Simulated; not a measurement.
# How the atoms sit in ScAs

ScAs in the tetragonal space group P4/nmm, a = 5.015 Å and c = 3.157 Å. The picture shows the structure after relaxing cell and atoms with PBE.

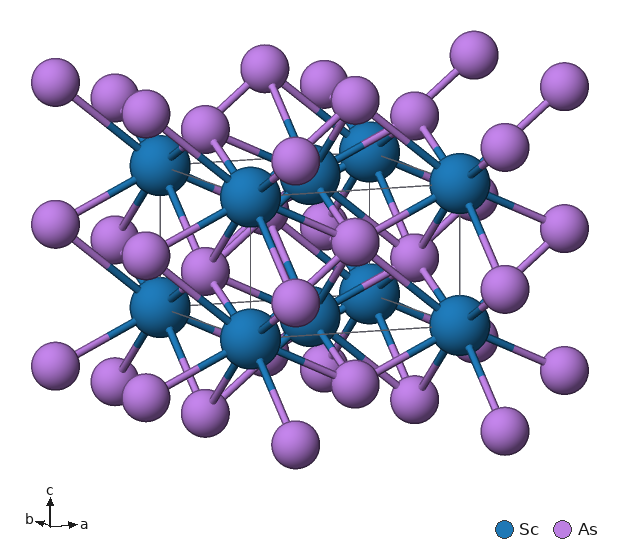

The frame is the conventional cell. Atoms beyond the cell are drawn where they complete the neighbours of those inside.

Each Sc has eight As neighbours, four at 2.76 Å and four at 3.21 Å. Each As is bound to eight Sc. The bonds link all atoms into one three-dimensional net.

The conventional cell holds 2 formula units in 79.4 Å³, which makes a density of 5.01 g/cm³. This arrangement was built for the calculation; it isn't taken from a measured crystal.

Cost of the run (cell relaxation, PBE, ScAs, 4 atoms, k-mesh 8×8×14, cutoff 420 eV): 23 s of wall time on 4 threads of Arm Neoverse V2, shared host.
